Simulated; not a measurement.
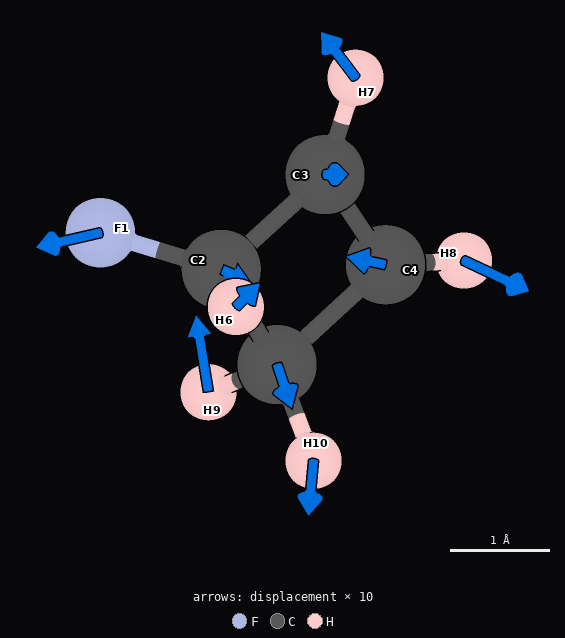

This is a relaxation of C₄H₅F (coarse preliminary run). The starting structure is drawn; blue arrows show the displacements, magnified 10 times. The two geometries are superimposed by the best rigid fit.

A ball-and-stick model, seen at a tilt.

The start comes from a force field.

Computed with RKS PBE-D4/def2-SVP. Set-up: force threshold 0.03 eV/Å; at most 200 steps.

**Describe the change and its energy.**

The atom that moves furthest after the best rigid fit is an H atom (0.099 Å). By element the largest moves are H 0.099 Å, F 0.083 Å, C 0.054 Å. Near-neighbour distances that change, for instance: C–F 1.298 → 1.384 Å, C–C 1.394 → 1.354 Å, C–H 1.063 → 1.102 Å, C–C 1.535 → 1.565 Å. Among the angles between lasting bonds that change: H–C–H 104.1° → 109.1°, C–C–H 116.1° → 111.3°, C–C–C 90.6° → 95.0°. After 6 geometry steps the energy has fallen by 8.36 kcal/mol. Largest force component: 3.6 eV/Å at the start, 0.015 eV/Å at the end.

Run time: the run behind this (10 atoms in its input) took 15 s (wall time) on 2 threads (processor not recorded). The program was a development build.
